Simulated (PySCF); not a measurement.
# CH₉BN₂: NMR shifts at several levels of theory, part 2 of 2

PySCF 2.14.0. Atoms count from 0. Earlier steps stand in the parts before.

**8. NMR shieldings: wB97X-D/pcSseg-2**

What the job is given:

```
{"job": {"kind": "nmr", "xc": "wB97X-D", "basis": "pcSseg-2", "pop": false}, "charge": 0, "multiplicity": 1}
C     -1.967405    -0.025390    -0.479186
N     -0.639010    -0.314218     0.051177
B      0.541136     0.839504    -0.250449
N      1.775269     0.320204     0.409745
H     -2.314577     0.926835    -0.057265
H     -2.695007    -0.817753    -0.248542
H     -1.891730     0.098753    -1.567398
H     -0.650694    -0.429979     1.065850
H     -0.268042    -1.192301    -0.315306
H      0.562585     0.883192    -1.483372
H      0.056256     1.853598     0.258019
H      2.147099     0.908473     1.146638
H      2.538300     0.088610    -0.216233
```

Method: GIAO wB97X-D/pcSseg-2 NMR shielding, non-relativistic, gas phase.

The program printed:

```text
coarse grid: 9880 points
cycle   1  E = -177.8607092241  dE =  2.238e-01  |g| = 4.677e-01  |ddm| = 2.109e+00
cycle   2  E = -177.8799955376  dE = -1.929e-02  |g| = 4.373e-01  |ddm| = 5.544e-01
cycle   3  E = -177.9190227416  dE = -3.903e-02  |g| = 4.469e-02  |ddm| = 2.330e-01
cycle   4  E = -177.9194977426  dE = -4.750e-04  |g| = 1.644e-02  |ddm| = 4.174e-02
cycle   5  E = -177.9195676170  dE = -6.987e-05  |g| = 3.091e-03  |ddm| = 1.646e-02
cycle   6  E = -177.9195710713  dE = -3.454e-06  |g| = 1.299e-03  |ddm| = 5.119e-03
final grid: 92752 points
cycle   7  E = -177.9267128168  dE = -1.890e-04  |g| = 9.661e-03  |ddm| = 4.641e-02
cycle   8  E = -177.9267148858  dE = -2.069e-06  |g| = 9.574e-03  |ddm| = 1.060e-02
cycle   9  E = -177.9267323254  dE = -1.744e-05  |g| = 5.079e-04  |ddm| = 4.412e-03
cycle  10  E = -177.9267323850  dE = -5.954e-08  |g| = 3.196e-04  |ddm| = 7.525e-04
cycle  11  E = -177.9267324105  dE = -2.553e-08  |g| = 4.415e-05  |ddm| = 2.543e-04
cycle  12  E = -177.9267324116  dE = -1.103e-09  |g| = 2.169e-05  |ddm| = 9.001e-05
cycle  13  E = -177.9267324118  dE = -1.664e-10  |g| = 7.978e-06  |ddm| = 3.091e-05
converged SCF energy = -177.9267324118

GIAO shielding tensors (ppm)
atom      isotropic    diamagn.    paramagn.     s11        s22        s33       span
  0 C      155.753     237.787     -82.034    138.891    142.539    185.829     46.938
  1 N      193.866     314.002    -120.136    181.453    184.093    216.052     34.600
  2 B      107.990     186.284     -78.295     85.757    112.920    125.292     39.535
  3 N      241.915     312.493     -70.577    229.520    236.317    259.909     30.389
  4 H       28.920      28.202       0.718     24.843     27.567     34.349      9.506
  5 H       29.222      27.102       2.120     24.581     26.990     36.095     11.514
  6 H       28.915      28.265       0.650     24.820     27.559     34.366      9.546
  7 H       29.241      32.551      -3.310     23.920     27.438     36.364     12.444
  8 H       29.245      32.729      -3.484     23.931     27.448     36.356     12.425
  9 H       28.711      30.922      -2.211     25.192     29.953     30.988      5.796
 10 H       28.745      30.926      -2.180     25.205     30.011     31.020      5.815
 11 H       31.057      31.060      -0.003     24.222     27.536     41.412     17.190
 12 H       31.115      31.199      -0.083     24.302     27.590     41.453     17.151
```

Wall time 31 s (1 thread of Arm Neoverse V1, shared host); peak memory 1.1 GiB.

This run: δ C0 28.7, N1 66.2, N3 18.1, B2 -8.0, H9 2.63, H4 2.34 ppm (means over like atoms).

**9. Shielding tensors: LC-wPBE/pcSseg-2**

Same as in step 8 but for these lines:

```diff
@@ -1,2 +1,2 @@
-{"job": {"kind": "nmr", "xc": "wB97X-D", "basis": "pcSseg-2", "pop": false}, "charge": 0, "multiplicity": 1}
+{"job": {"kind": "nmr", "xc": "LC-wPBE", "basis": "pcSseg-2", "pop": false}, "charge": 0, "multiplicity": 1}
 C     -1.967405    -0.025390    -0.479186
```

Level: GIAO LC-wPBE/pcSseg-2 NMR shielding, non-relativistic, gas phase.

The program printed:

```text
coarse grid: 9880 points
cycle   1  E = -177.8150533845  dE =  2.862e-01  |g| = 4.549e-01  |ddm| = 2.099e+00
cycle   2  E = -177.8449187938  dE = -2.987e-02  |g| = 3.678e-01  |ddm| = 4.895e-01
cycle   3  E = -177.8712597115  dE = -2.634e-02  |g| = 4.795e-02  |ddm| = 1.914e-01
cycle   4  E = -177.8718577045  dE = -5.980e-04  |g| = 1.433e-02  |ddm| = 4.369e-02
cycle   5  E = -177.8719170848  dE = -5.938e-05  |g| = 3.197e-03  |ddm| = 1.598e-02
cycle   6  E = -177.8719209836  dE = -3.899e-06  |g| = 1.174e-03  |ddm| = 5.080e-03
final grid: 92752 points
cycle   7  E = -177.8781731431  dE = -1.173e-04  |g| = 6.976e-03  |ddm| = 3.136e-02
cycle   8  E = -177.8781769316  dE = -3.788e-06  |g| = 6.104e-03  |ddm| = 6.753e-03
cycle   9  E = -177.8781835524  dE = -6.621e-06  |g| = 4.119e-04  |ddm| = 2.988e-03
cycle  10  E = -177.8781836028  dE = -5.043e-08  |g| = 2.100e-04  |ddm| = 5.216e-04
cycle  11  E = -177.8781836149  dE = -1.211e-08  |g| = 4.070e-05  |ddm| = 1.852e-04
cycle  12  E = -177.8781836160  dE = -1.070e-09  |g| = 1.717e-05  |ddm| = 8.811e-05
cycle  13  E = -177.8781836161  dE = -1.309e-10  |g| = 5.680e-06  |ddm| = 2.911e-05
converged SCF energy = -177.8781836161

GIAO shielding tensors (ppm)
atom      isotropic    diamagn.    paramagn.     s11        s22        s33       span
  0 C      159.678     236.159     -76.482    142.713    146.507    189.813     47.100
  1 N      201.717     311.690    -109.973    189.376    192.742    223.033     33.657
  2 B      109.440     185.293     -75.853     86.262    113.805    128.252     41.990
  3 N      248.718     311.016     -62.298    236.560    245.409    264.186     27.626
  4 H       28.917      28.198       0.719     24.693     27.512     34.547      9.854
  5 H       29.221      27.338       1.883     24.481     26.901     36.279     11.798
  6 H       28.915      28.244       0.671     24.676     27.504     34.563      9.886
  7 H       29.196      32.090      -2.894     23.603     27.296     36.689     13.086
  8 H       29.201      32.250      -3.049     23.616     27.308     36.680     13.064
  9 H       28.692      30.703      -2.012     25.124     29.942     31.008      5.884
 10 H       28.722      30.729      -2.007     25.133     30.005     31.029      5.896
 11 H       31.111      30.968       0.143     24.087     27.465     41.780     17.694
 12 H       31.166      31.085       0.082     24.167     27.519     41.813     17.647
```

It took 45 s on 1 thread of Arm Neoverse V1, shared host; peak memory 1.1 GiB.

Key values: δ C0 28.6, N1 62.3, N3 15.3, B2 -10.5, H9 2.61, H4 2.30 ppm (means over like atoms).

**10. Nuclear shieldings: PBE0/STO-3G**

Same as in step 9 but for these lines:

```diff
@@ -1,2 +1,2 @@
-{"job": {"kind": "nmr", "xc": "LC-wPBE", "basis": "pcSseg-2", "pop": false}, "charge": 0, "multiplicity": 1}
+{"job": {"kind": "nmr", "xc": "PBE0", "basis": "STO-3G", "pop": true}, "charge": 0, "multiplicity": 1}
 C     -1.967405    -0.025390    -0.479186
```

Method: GIAO PBE0/STO-3G NMR shielding, non-relativistic, gas phase.

The program printed:

```text
coarse grid: 9880 points
cycle   1  E = -175.4080004244  dE =  2.221e-01  |g| = 4.014e-01  |ddm| = 4.018e+00
cycle   2  E = -175.4357073505  dE = -2.771e-02  |g| = 3.078e-01  |ddm| = 9.880e-01
cycle   3  E = -175.4638611664  dE = -2.815e-02  |g| = 2.768e-02  |ddm| = 4.413e-01
cycle   4  E = -175.4640936710  dE = -2.325e-04  |g| = 8.658e-03  |ddm| = 4.966e-02
cycle   5  E = -175.4641169009  dE = -2.323e-05  |g| = 1.731e-03  |ddm| = 1.365e-02
cycle   6  E = -175.4641177121  dE = -8.112e-07  |g| = 4.942e-04  |ddm| = 2.631e-03
final grid: 92752 points
cycle   7  E = -175.4555434610  dE = -9.476e-06  |g| = 3.972e-03  |ddm| = 1.418e-02
cycle   8  E = -175.4555454952  dE = -2.034e-06  |g| = 3.112e-03  |ddm| = 9.268e-03
cycle   9  E = -175.4555483910  dE = -2.896e-06  |g| = 1.846e-04  |ddm| = 3.991e-03
cycle  10  E = -175.4555484012  dE = -1.022e-08  |g| = 2.985e-05  |ddm| = 2.582e-04
cycle  11  E = -175.4555484015  dE = -2.528e-10  |g| = 1.178e-05  |ddm| = 5.891e-05
converged SCF energy = -175.4555484015

GIAO shielding tensors (ppm)
atom      isotropic    diamagn.    paramagn.     s11        s22        s33       span
  0 C      198.280     243.492     -45.212    181.487    184.920    228.434     46.947
  1 N      278.136     306.932     -28.796    267.412    280.671    286.324     18.912
  2 B      128.716     194.902     -66.186    107.111    129.669    149.366     42.255
  3 N      303.465     308.998      -5.533    291.124    295.342    323.929     32.805
  4 H       30.196      29.255       0.941     25.205     28.280     37.103     11.898
  5 H       30.745      28.655       2.090     25.889     27.800     38.547     12.658
  6 H       30.194      29.322       0.873     25.199     28.278     37.106     11.907
  7 H       30.493      30.271       0.222     23.598     27.797     40.085     16.487
  8 H       30.510      30.385       0.125     23.616     27.810     40.105     16.489
  9 H       31.273      33.400      -2.127     27.325     31.788     34.706      7.381
 10 H       31.270      33.336      -2.066     27.286     31.851     34.673      7.387
 11 H       33.626      30.862       2.764     25.636     30.586     44.657     19.021
 12 H       33.675      30.956       2.719     25.714     30.679     44.631     18.917
```

Run time: 2 s. Hardware: 1 thread of Arm Neoverse V1, shared host; peak memory 0.31 GiB.

In short: δ C0 36.4, N1 16.6, N3 -8.8, B2 0.0, H4 2.23, H7 2.10 ppm (means over like atoms).

**11. NMR shieldings: PBE0/6-31G**

Same as in step 10 but for these lines:

```diff
@@ -1,2 +1,2 @@
-{"job": {"kind": "nmr", "xc": "PBE0", "basis": "STO-3G", "pop": true}, "charge": 0, "multiplicity": 1}
+{"job": {"kind": "nmr", "xc": "PBE0", "basis": "6-31G", "pop": true}, "charge": 0, "multiplicity": 1}
 C     -1.967405    -0.025390    -0.479186
```

With the program's defaults for keys left out, this is: GIAO PBE0/6-31G NMR shielding, non-relativistic, gas phase.

The program printed:

```text
coarse grid: 9880 points
cycle   1  E = -177.6003877825  dE =  1.825e-01  |g| = 4.775e-01  |ddm| = 2.887e+00
cycle   2  E = -177.5866997246  dE =  1.369e-02  |g| = 5.629e-01  |ddm| = 1.188e+00
cycle   3  E = -177.6617743712  dE = -7.507e-02  |g| = 6.486e-02  |ddm| = 6.464e-01
cycle   4  E = -177.6627971047  dE = -1.023e-03  |g| = 1.689e-02  |ddm| = 8.653e-02
cycle   5  E = -177.6628778434  dE = -8.074e-05  |g| = 4.233e-03  |ddm| = 2.355e-02
cycle   6  E = -177.6628820396  dE = -4.196e-06  |g| = 1.423e-03  |ddm| = 5.149e-03
final grid: 92752 points
cycle   7  E = -177.6294448145  dE = -1.551e-05  |g| = 8.555e-03  |ddm| = 1.834e-02
cycle   8  E = -177.6294372132  dE =  7.601e-06  |g| = 1.051e-02  |ddm| = 1.755e-02
cycle   9  E = -177.6294623681  dE = -2.515e-05  |g| = 6.319e-04  |ddm| = 9.171e-03
cycle  10  E = -177.6294624709  dE = -1.029e-07  |g| = 9.563e-05  |ddm| = 6.509e-04
cycle  11  E = -177.6294624730  dE = -2.022e-09  |g| = 3.872e-05  |ddm| = 1.240e-04
cycle  12  E = -177.6294624734  dE = -4.383e-10  |g| = 8.316e-06  |ddm| = 5.062e-05
converged SCF energy = -177.6294624734

GIAO shielding tensors (ppm)
atom      isotropic    diamagn.    paramagn.     s11        s22        s33       span
  0 C      173.154     243.312     -70.158    156.251    161.828    201.384     45.133
  1 N      214.899     321.584    -106.685    203.376    207.055    234.266     30.889
  2 B      123.366     186.473     -63.107    101.881    128.195    140.023     38.142
  3 N      247.943     314.182     -66.239    236.340    247.483    260.005     23.665
  4 H       29.942      28.336       1.607     25.449     28.585     35.793     10.343
  5 H       30.420      28.332       2.089     25.405     28.406     37.451     12.045
  6 H       29.933      28.289       1.644     25.419     28.583     35.797     10.378
  7 H       30.876      31.915      -1.040     25.560     29.154     37.913     12.352
  8 H       30.896      31.936      -1.040     25.598     29.164     37.926     12.329
  9 H       29.338      30.587      -1.249     25.350     30.372     32.292      6.943
 10 H       29.361      30.677      -1.316     25.360     30.421     32.301      6.941
 11 H       32.641      30.514       2.126     25.602     29.423     42.897     17.295
 12 H       32.704      30.547       2.157     25.665     29.533     42.915     17.250
```

Wall time 3.8 s (1 thread of Arm Neoverse V1, shared host); peak memory 0.38 GiB.

This run: δ C0 26.4, N1 45.8, N3 12.7, B2 -10.2, H9 3.26, H4 2.51 ppm (means over like atoms).

**12. Run by run: NMR shifts**

Shifts (ppm) of some atoms, chosen among heavy atoms and hydrogens apart, means over like atoms, with basis size and wall time:

| run | C0 | H9 | H7 | H11 | N1 | N3 | B2 | functions | time |
| --- | --- | --- | --- | --- | --- | --- | --- | --- | --- |
| PBE0/pcSseg-2 | 27.9 | 2.67 | 2.11 | 0.31 | 69.0 | 21.5 | -7.8 | 270 | 23 s |
| mPW1PW91/pcSseg-2 | 28.1 | 2.64 | 2.12 | 0.29 | 68.1 | 20.8 | -7.6 | 270 | 23 s |
| WP04/pcSseg-2 | 30.6 | 2.15 | 2.29 | 0.20 | 63.5 | 16.4 | -5.0 | 270 | 24 s |
| B97-2/pcSseg-2 | 28.3 | 2.61 | 2.11 | 0.29 | 67.6 | 20.4 | -7.1 | 270 | 23 s |
| BHandHLYP/pcSseg-2 | 27.9 | 2.51 | 2.16 | 0.29 | 65.7 | 18.0 | -5.2 | 270 | 23 s |
| CAM-B3LYP/pcSseg-2 | 28.0 | 2.63 | 2.11 | 0.32 | 71.6 | 21.1 | -7.4 | 270 | 32 s |
| wB97X-D/pcSseg-2 | 28.7 | 2.63 | 2.11 | 0.27 | 66.2 | 18.1 | -8.0 | 270 | 31 s |
| LC-wPBE/pcSseg-2 | 28.6 | 2.61 | 2.12 | 0.18 | 62.3 | 15.3 | -10.5 | 270 | 45 s |
| PBE0/STO-3G | 36.4 | 1.33 | 2.10 | -1.05 | 16.6 | -8.8 | 0.0 | 29 | 2 s |
| PBE0/6-31G | 26.4 | 3.26 | 1.73 | -0.06 | 45.8 | 12.7 | -10.2 | 54 | 3.8 s |

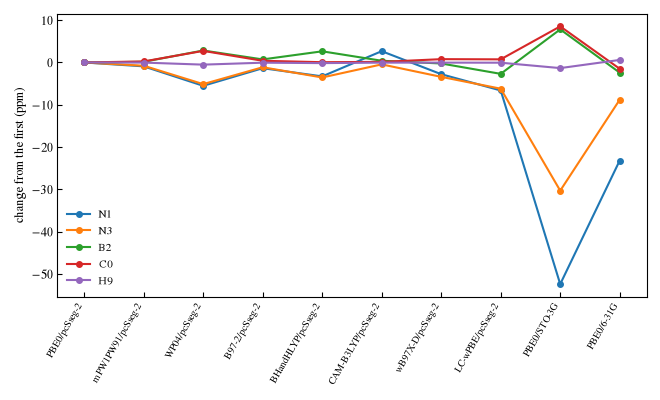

How five of the tabulated atoms move from run to run.

**13. Summary of results**

What follows sums up all 2 parts.

```
                                                              quantity                                             value
                                13C shifts against TMS (PBE0/pcSseg-2)                                          27.9 ppm
1H shifts against TMS (PBE0/pcSseg-2, means over atoms taken as alike)                        2.67, 2.34, 2.11, 0.31 ppm
                                15N shifts against NH3 (PBE0/pcSseg-2)                                    69.0, 21.5 ppm
                           11B shifts against BF3·OEt2 (PBE0/pcSseg-2)                                          -7.8 ppm
                                              range of the shift of N1                                  16.6 to 71.6 ppm
                                         property runs in this session  10, of which 0 failed and 1 gave unsound results
```

What this shows: Single values in the summary come from the first run of each kind that ended normally (PBE0/pcSseg-2), which need not be the best level. At PBE0/pcSseg-2: Shielding is most anisotropic at C0 (span 47 ppm, paramagnetic term -82 ppm). Across the 10 runs the shift of N1 moves most, between 16.6 (PBE0/STO-3G) and 71.6 ppm (CAM-B3LYP/pcSseg-2). A minimal basis is unusable for shieldings, so that end is no result.
